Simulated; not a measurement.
# H on the Cl site in NaCl: how the atoms around it move

H on the Cl site in NaCl, a crystal with space group Fm3̄m: neutral, in a supercell of 64 atoms. The atoms were relaxed with LDA.

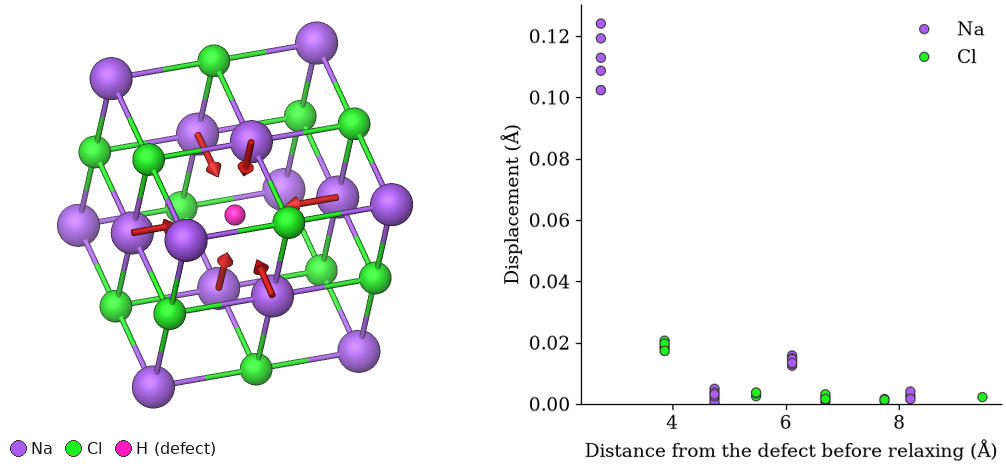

Left: the surroundings of the defect before relaxing, with arrows 12 times as long as the displacements. Right: how far each other atom moves.

The nearest neighbours of the H atom are six Na. Their distance from it shrinks from 2.73 to 2.62 Å on average. The largest displacement of another atom is 0.12 Å; beyond 5.5 Å, half the shortest distance between a defect and its periodic image, no atom moves by more than 0.02 Å.

Cost of the run (relaxation of atoms, LDA, Na32HCl31, 64 atoms, k-mesh 1×1×1, cutoff 420 eV): 17 s of wall time on 4 threads of Intel Xeon Platinum 8375C at 2.90GHz (Ice Lake), shared host.
